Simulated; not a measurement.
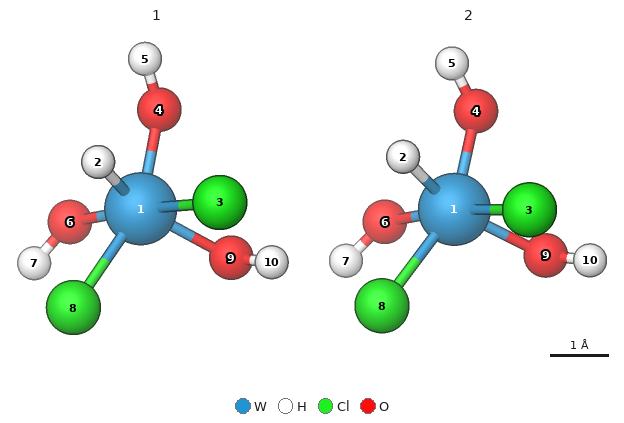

Two geometries of WH4O3Cl2, drawn at one scale. One is the start of a relaxation, the other its converged end. The picture is a ball-and-stick view, seen at a tilt.

These are results of RKS PBE0-D4/def2-SVP, not measurements. Settings: no spin polarisation; force threshold 0.03 eV/Å; at most 50 steps.

Which one is relaxed?

Structure 1 is the relaxed one. The run was meant to prepare an end point of a later path (reaction) calculation, from a guessed geometry; whether the relaxed structure still is that end point isn't judged here. After 7 accepted moves (10 points after the start) the energy has fallen by 1.37 kcal/mol. Largest force component: 0.37 eV/Å at the start, 0.026 eV/Å at the end. The line search rejected the trial steps at points 1, 6, 9 of the run, counted from 0. H2 moves most after the best rigid fit: 0.17 Å. Largest moves by element: H 0.17 Å, Cl 0.14 Å, O 0.08 Å, W 0.06 Å. Near-neighbour distances that change, for instance: W1–Cl3 2.404 → 2.453 Å, W1–H2 1.717 → 1.679 Å, W1–O4 1.854 → 1.844 Å, W1–O9 1.873 → 1.867 Å. Among the angles between lasting bonds that change: W1–O4–H5 129.5° → 137.9°, H2–W1–O9 150.5° → 142.7°, H2–W1–Cl3 74.5° → 67.0°.

The PBE0-D4/def2-SVP relaxation behind this (10 atoms in its input) took 37 s of wall time on 4 threads of Arm Neoverse V1, with a peak memory of 0.36 GiB. Command: `dft run input.yaml --threads 4 --pin off --max-ram 5120MiB --backend cpu --events-out ev --progress --plain --runs-dir out`. The host was shared, and the program was a development build.
